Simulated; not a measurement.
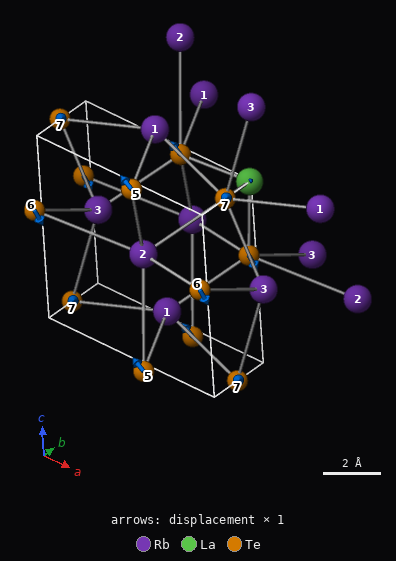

A relaxation of crystalline Rb3LaTe3 (built on the Tl3SbS3-160 type type). The starting structure is drawn; blue arrows show the displacements (the part carried along by the change of the cell is left out), at their true length.

Style: ball-and-stick. Shown: the cell of the calculation, slightly off an axis.

Level of theory: DFT, PBEsol, plane waves, PAW.

Input file:
```yaml
crystal:
  lattice:
    - [5.57670514, 3.21971221, 2.89337481]
    - [-5.57670514, 3.21971221, 2.89337481]
    - [0.0, -6.43942443, 2.89337481]
  atoms:
    - { symbol: Rb, position: [0.56132357, 0.56132357, 0.17258728] }
    - { symbol: Rb, position: [0.56132357, 0.17258728, 0.56132357] }
    - { symbol: Rb, position: [0.17258728, 0.56132357, 0.56132357] }
    - { symbol: La, position: [0.99259581, 0.99259581, 0.99259581] }
    - { symbol: Te, position: [0.58043849, 0.96561515, 0.96561515] }
    - { symbol: Te, position: [0.96561515, 0.96561515, 0.58043849] }
    - { symbol: Te, position: [0.96561515, 0.58043849, 0.96561515] }
kpoints:
  mp_grid: { grid: [4, 4, 4] }
hamiltonian:
  xc: pbesol
scf:
  occupations: { method: fermi_dirac, width: 0.03 }
relax:
  f_tol: 0.01
  cell: {}
  max_steps: 120
```

Command:
```bash
dft run input.yaml --threads 4 --pin off --max-ram 4608MiB --backend cpu --events-out ev --progress --plain --runs-dir out
```

Which element moves most?

Tellurium: up to 0.74 Å, against 0.15 Å for lanthanum.

What happened in the run?

The energy falls by 234 meV per atom in 12 accepted moves (14 points after the start). The largest force component goes from 1.8 to 0.0025 eV/Å. Pressure: 1.90 GPa at the start and −0.01 GPa at the end. The SCF was repeated twice at an unchanged geometry on a basis and grid sized afresh for the cell, which shifted the energy by 0.3 meV per atom at most. The largest moves relative to the cell, 0.74 Å, are those of Te5, Te6 and Te7. Te7 goes along [1 −2 1]. By element the largest moves are Te 0.74 Å, La 0.15 Å, Rb 0.06 Å. The volume changes by −8.8 %, with a = b = c 7.060 → 6.636 Å (−6.0 %), α 104.4° → 97.4°, β 104.4° → 97.4°, γ 104.4° → 97.4°. Among the contacts that change: La4–Te5 4.250 → 3.230 Å, Rb1–Te6 3.520 → 4.124 Å, La4–Te5 (another image) 2.823 → 3.406 Å, Rb1–Te5 4.144 → 3.608 Å. New bonds form, among them: La4–Te5 (4.25 → 3.23 Å), La4–Te6 (4.25 → 3.23 Å), La4–Te7 (4.25 → 3.23 Å). Bond angles that change, for instance: Te5–Rb1–Te7 111.7° → 84.5°, Te5–Rb1–Te7 75.6° → 98.1°, Rb2–Te6–Rb3 153.3° → 131.5°. The space group stays R3m (No. 160).

The PBEsol relaxation behind this (7 atoms in its input) took 68 s on 4 threads of Arm Neoverse V1, with a peak memory of 0.78 GiB. The host was shared, so the time is rough. The program was a development build.
